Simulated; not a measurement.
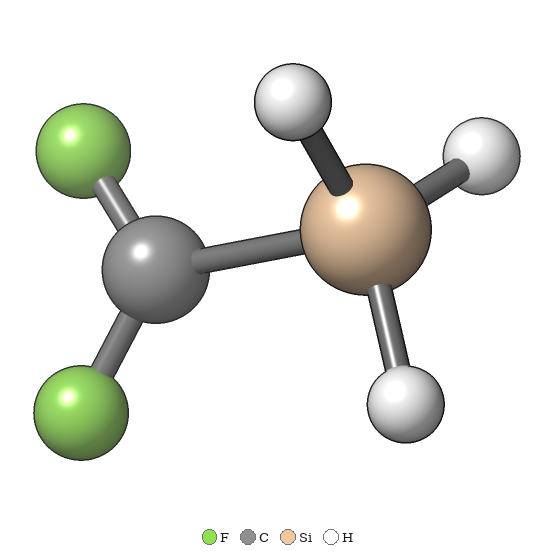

State: charge +1, singlet. The geometry was computed by an optimisation with PBE0-D4/def2-TZVP. No frequency run is at hand to confirm it as a minimum. Level of theory: RKS r2SCAN-D4/def2-TZVPP.

What does the calculation give?

The species is CH3F2Si(+) (`F[C+](F)[SiH3]`).
- dispersion correction: −1.9 kJ/mol

Cost: the r2SCAN-D4/def2-TZVPP run behind this (7 atoms in its input) took 3.6 s (wall time) on 2 threads of Arm Neoverse V2. The host was shared, so the time is rough. The program was a development build.
